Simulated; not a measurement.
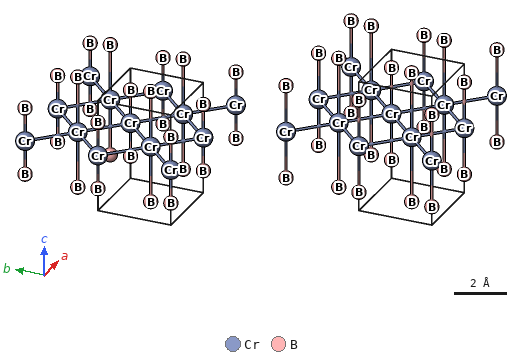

Two geometries of crystalline Cr2B3 (a generated structure, set up in P4/mmm) (coarse preliminary run), drawn at one scale. One is the start of a relaxation, the other its converged end. Style: ball-and-stick. Shown: the cell of the calculation, repeated 2 × 2 × 1 with one cell outlined, from a free direction.

Method: DFT PBE, scalar-relativistic, plane waves, PAW. Set-up: plane-wave cutoff 420 eV; k-point mesh 6 × 6 × 4; occupations gaussian; smearing width 0.1 eV; collinear spin; cell and atoms relaxed; force threshold 0.04 eV/Å; at most 70 steps.

### Which of the two is the end point?

The right one is the relaxed one. The energy falls by 7.842 eV per cell of the calculation in 7 accepted moves (9 points after the start). Largest force component: 20 eV/Å at the start, 0.027 eV/Å at the end. The pressure goes from 66.20 to −0.07 GPa. At 2 points the geometry stayed and the basis and grid were re-selected for the new cell (energy shift of 54.4 meV per cell of the calculation at most each time). The largest moves relative to the cell, 0.32 Å, are those of B atoms. Cr stays in place. The volume changes by +17.0 %, with a = b 3.072 → 3.073 Å (0.0 %), c 4.732 → 5.533 Å (+16.9 %). Among the contacts that change: B–Cr 1.422 → 1.979 Å, B–Cr 2.366 → 2.767 Å, B–B 1.888 → 1.576 Å. The space group stays P4/mmm (No. 123). The program noted that the starting moments weren't kept. The run may lie on a higher electronic state than the lowest, so the end point isn't shown to be the ground-state structure.

The PBE cell relaxation behind this (5 atoms in its input) took 2.9 min on one thread of Intel Xeon at 2.5 GHz (Skylake/Cascade Lake), with a peak memory of 0.41 GiB. Launch command: `dft run input.yaml --threads 1 --pin off --max-ram 2560MiB --backend cpu --events-out ev --progress --plain --runs-dir out`. The host was shared, so the time is rough. The program was a development build.
